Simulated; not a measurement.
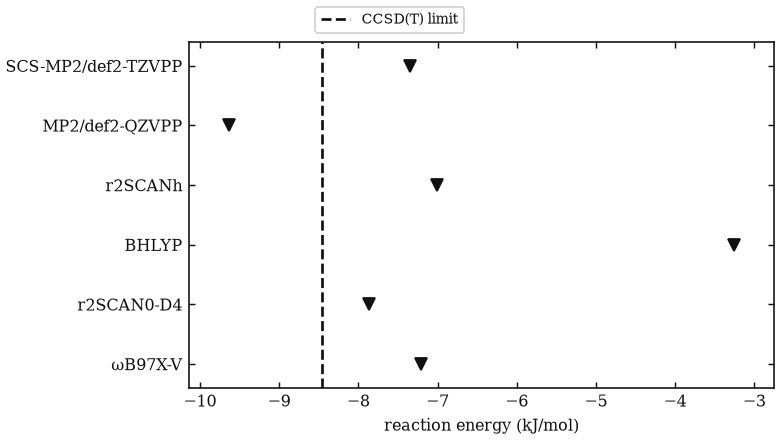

Electronic reaction energy of SiH₄S₂ (S[SiH2]S) + CH₄S (CS) → CH₆S₂Si (CS[SiH2]S) + H₂S (S) (SMILES in brackets) at several levels (functionals in def2-TZVPP unless a basis is named), isolated molecules at PBE0-D4 triple-zeta geometries, minima by their frequencies, no zero-point or thermal terms. The line is frozen-core CCSD(T) at the basis limit (MP2 extrapolated from triple and quadruple zeta, plus CCSD(T) less MP2 in a smaller set). No dispersion term is added to r2SCANh and BHLYP. The distance of SCS-MP2/def2-TZVPP and MP2/def2-QZVPP to the limit includes basis error.

> What do zero-point energy and temperature add?

Zero-point change −2.5 kJ/mol; at 298.15 K and 1 bar the CCSD(T) limit plus thermal terms gives an enthalpy of reaction of −9.0 and a free energy of −5.0 kJ/mol (harmonic PBE0-D4 modes, ideal gas).

> What range do the values span, the line included?

From −9.6 kJ/mol (MP2/def2-QZVPP) to −3.3 kJ/mol (BHLYP).

Note: one conformer of each flexible molecule.
